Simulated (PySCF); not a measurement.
# Run report: C3H6B2, NMR shielding calculation

The run: NMR shielding calculation of C3H6B2, SMILES BCBC#C. Method and program: GIAO PBE0/pcSseg-1 NMR shielding, non-relativistic, gas phase (PySCF 2.14.0).

The geometry comes from this level: GFN2-xTB, MD frame at 250 fs, 300 K. It belongs to a series of runs on one base structure; here: MD frame at 250 fs, 300 K. Figures and captions count atoms from 1; the log counts them from 0 in places.

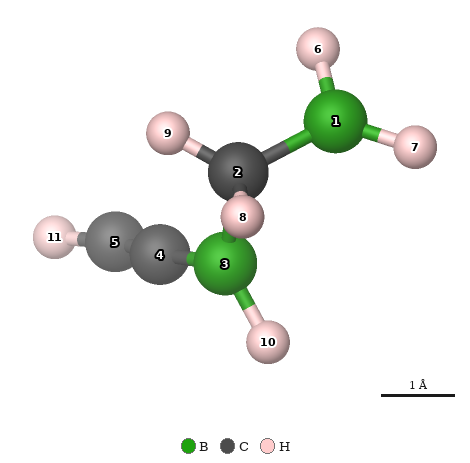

**Figure 1.** The input geometry (ball-and-stick view, seen at a tilt; atoms are numbered from 1 in the order of the input). Bond lengths as drawn: B–C 1.51 to 1.56 Å, B–H 1.17 to 1.23 Å, C–C 1.23 Å and C–H 1.09 to 1.11 Å.

## The input
```
{"job": {"kind": "nmr", "xc": "PBE0", "basis": "pcSseg-1", "pop": false}, "charge": 0, "multiplicity": 1}
B     -1.689000    -1.063600     0.988300
C     -1.105500    -0.082400    -0.074700
B      0.070800    -0.805100    -0.810600
C      1.483400    -0.506500    -0.365500
C      2.607900    -0.358900     0.117500
H     -1.293600    -0.742800     2.099900
H     -2.354800    -2.013800     0.806000
H     -1.696400    -0.006200    -0.988300
H     -0.687600     0.899000     0.225700
H      0.044700    -1.711800    -1.643200
H      3.611200     0.060500     0.310000
```

The first line tells a small driver script what to run in PySCF; the rest is the geometry in Å.

Run as:
```bash
OMP_NUM_THREADS=1 python <driver script> task.json out
```

## The program's output
```
coarse grid: 9152 points
cycle   1  E = -167.2022041112  dE =  2.835e-01  |g| = 3.979e-01  |ddm| = 2.811e+00
cycle   2  E = -167.1771753470  dE =  2.503e-02  |g| = 5.026e-01  |ddm| = 8.279e-01
cycle   3  E = -167.2371147820  dE = -5.994e-02  |g| = 1.850e-01  |ddm| = 4.881e-01
cycle   4  E = -167.2459970588  dE = -8.882e-03  |g| = 2.964e-02  |ddm| = 1.367e-01
cycle   5  E = -167.2462209011  dE = -2.238e-04  |g| = 8.049e-03  |ddm| = 2.972e-02
cycle   6  E = -167.2462385499  dE = -1.765e-05  |g| = 1.912e-03  |ddm| = 9.896e-03
cycle   7  E = -167.2462395508  dE = -1.001e-06  |g| = 4.167e-04  |ddm| = 2.107e-03
final grid: 88272 points
cycle   8  E = -167.2748572908  dE = -2.142e-05  |g| = 5.454e-03  |ddm| = 1.862e-02
cycle   9  E = -167.2748564547  dE =  8.361e-07  |g| = 5.876e-03  |ddm| = 1.032e-02
cycle  10  E = -167.2748655340  dE = -9.079e-06  |g| = 5.277e-04  |ddm| = 5.033e-03
cycle  11  E = -167.2748655922  dE = -5.821e-08  |g| = 2.648e-04  |ddm| = 5.690e-04
cycle  12  E = -167.2748656072  dE = -1.500e-08  |g| = 1.198e-04  |ddm| = 2.443e-04
cycle  13  E = -167.2748656110  dE = -3.808e-09  |g| = 1.755e-05  |ddm| = 9.175e-05
cycle  14  E = -167.2748656111  dE = -8.288e-11  |g| = 4.732e-06  |ddm| = 2.209e-05
```

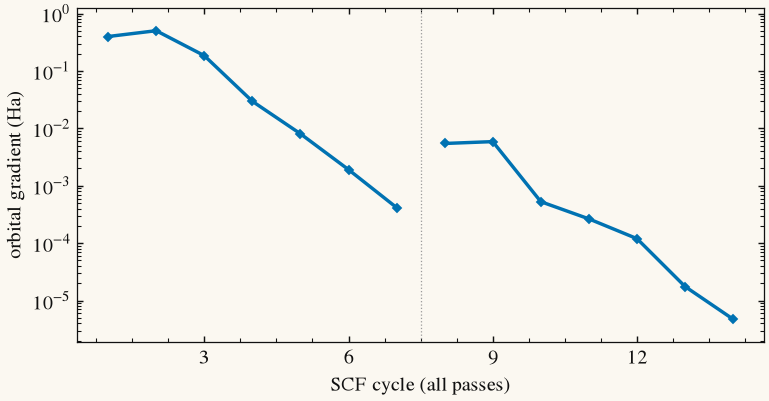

**Figure 2.** Convergence of the self-consistent field: orbital gradient against the SCF cycle. The dotted line marks the change from a coarse to the final integration grid. The first 7 cycles use a coarse grid, the final grid takes over at cycle 8, and the field converges after 14 cycles in all.

```
converged SCF energy = -167.2748656111

GIAO shielding tensors (ppm)
atom      isotropic    diamagn.    paramagn.     s11        s22        s33       span
  0 B       20.283     191.812    -171.529    -51.935    -20.530    133.315    185.249
  1 C      122.945     257.328    -134.383     24.630    144.754    199.451    174.821
  2 B       34.165     193.902    -159.737    -33.776     10.655    125.617    159.393
  3 C       76.826     260.177    -183.350    -38.466    -33.179    302.124    340.590
  4 C       43.972     266.359    -222.387      1.546     13.092    117.277    115.732
  5 H       23.793      28.500      -4.708     17.019     25.949     28.410     11.392
  6 H       23.479      28.412      -4.933     16.260     26.429     27.748     11.488
  7 H       27.789      29.612      -1.824     25.673     27.094     30.599      4.926
  8 H       26.781      32.790      -6.009     25.525     26.129     28.688      3.163
  9 H       24.452      27.790      -3.337     21.694     24.929     26.733      5.039
 10 H       24.966      30.526      -5.560     22.437     24.074     28.386      5.948
```

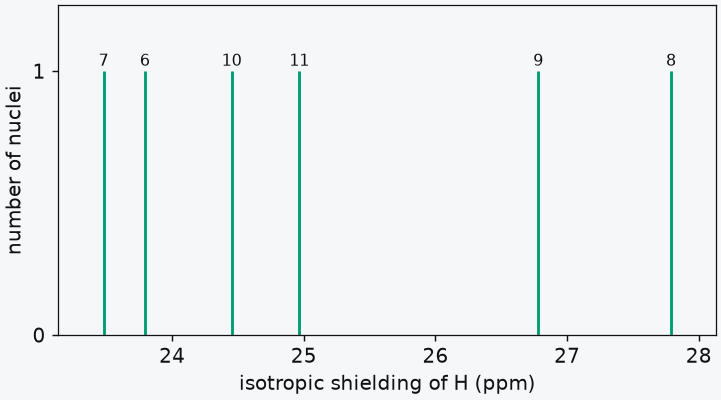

**Figure 3.** Isotropic shieldings of the hydrogen nuclei in this fixed geometry, labelled by atom number; shielding grows to the right, so chemical shift grows to the left. The least shielded is H7 (23.5 ppm), the most shielded H8 (27.8 ppm).

## Results in brief

- outcome: converged
- total energy: −167.274866 hartree
- HOMO: −7.89 eV
- LUMO: −2.43 eV
- dipole moment: 1.05 D
- isotropic shielding, B: 20.3 to 34.2 ppm
- isotropic shielding, C: 44.0 to 122.9 ppm
- isotropic shielding, H: 23.5 to 27.8 ppm
- hardware: 1 CPU thread, shared host
- wall time: 19 s
- peak memory: 0.52 GiB

Hardware: one thread of Intel Xeon at 2.5 GHz. The machine was shared with other jobs.
